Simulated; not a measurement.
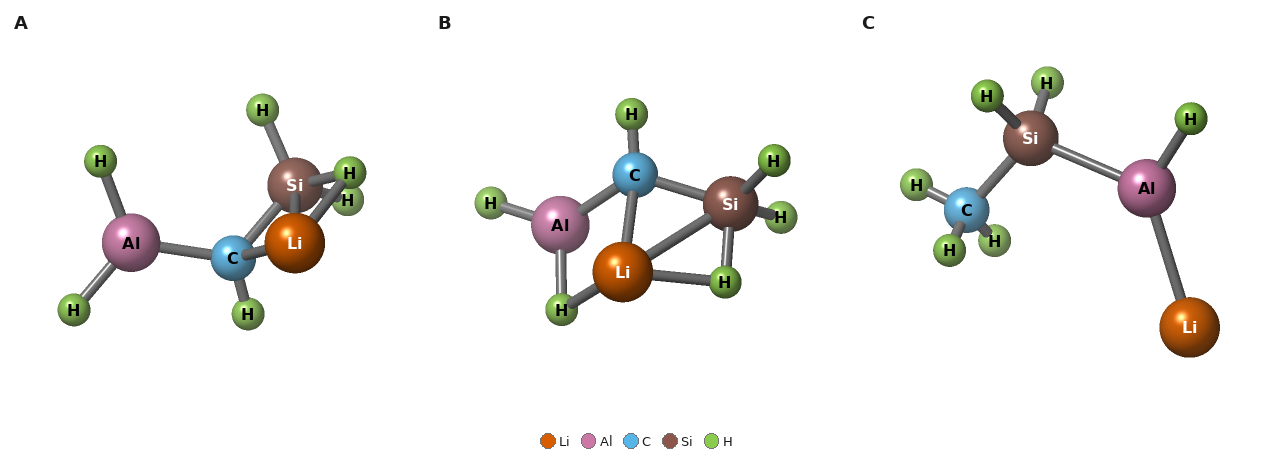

3 stationary structures of one formula. Geometries: PBE-D4/def2-SVP. Electronic energies: PBE-D4/def2-SVP, without zero-point energy. No frequency run is at hand to confirm each as a minimum. Each is one conformer, not always the lowest.

Question: Which structure is the most stable?

Answer: B is lowest; A lies 10.9 kJ/mol above it, C lies 38.1 kJ/mol above it.

Cost: 3 timed runs behind this (inputs of 10 atoms) needed 51 s to 2.4 min of wall time each, on 2 threads of Arm Neoverse V1. The hosts were shared with other jobs. The program was a development build.
